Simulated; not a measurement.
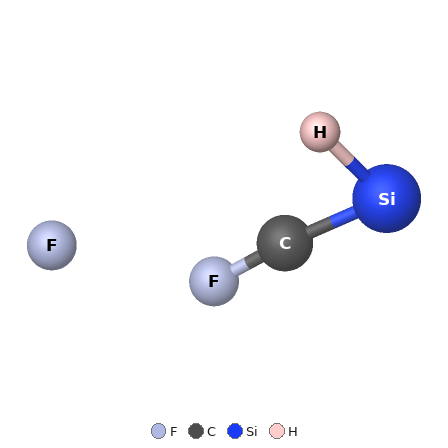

Every bond is drawn as one stick, whatever its order.

Charge −1, singlet. The geometry was computed by an optimisation with PBE-D4/def2-SVPD. No frequency run is at hand to confirm it as a minimum.

> Which formula does it have?

CHF2Si(-), 5 atoms: 1 carbon, 1 hydrogen, 2 fluorine and 1 silicon. Judged by distances it falls into 2 fragments: F, CHFSi.

> Count the bonded pairs by element.

1 C–F, 1 C–Si, 1 Si–H. Sticks follow a distance rule.

Time and hardware: the run behind this (5 atoms in its input) took 24 s (wall time) on 2 threads of Arm Neoverse V1. The host was shared with other jobs. The program was a development build.
